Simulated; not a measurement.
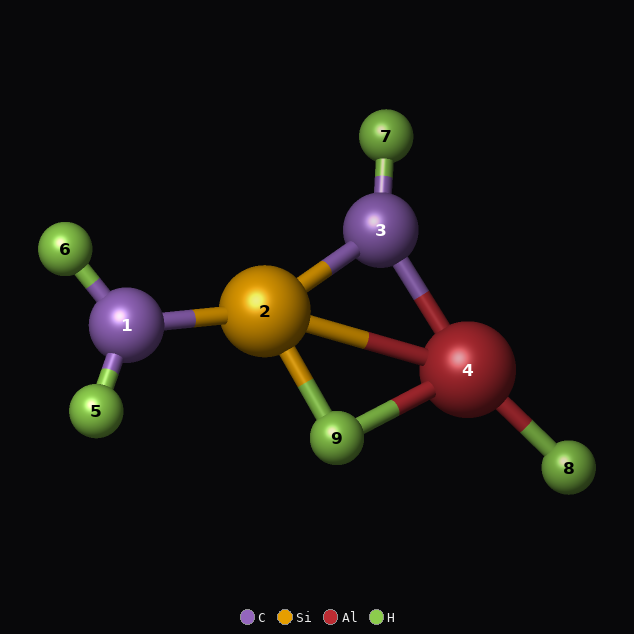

The atoms are numbered. The geometry was computed by an optimisation with PBE0-D4/def2-TZVP. No frequency run is at hand to confirm it as a minimum.

List the bonds and their lengths.

```json
{"bond": "C1–Si2", "length (Å)": "1.695"}
{"bond": "C1–H5", "length (Å)": "1.082"}
{"bond": "C1–H6", "length (Å)": "1.083"}
{"bond": "Si2–C3", "length (Å)": "1.761"}
{"bond": "Si2–Al4", "length (Å)": "2.476"}
{"bond": "Si2–H9", "length (Å)": "1.611"}
{"bond": "C3–Al4", "length (Å)": "1.816"}
{"bond": "C3–H7", "length (Å)": "1.079"}
{"bond": "Al4–H8", "length (Å)": "1.568"}
{"bond": "Al4–H9", "length (Å)": "1.834"}
```

Time and hardware: the PBE0-D4/def2-TZVP run behind this (9 atoms in its input) took 75 s of wall time on 2 threads of Arm Neoverse V2. The host was shared, and the program was a development build.
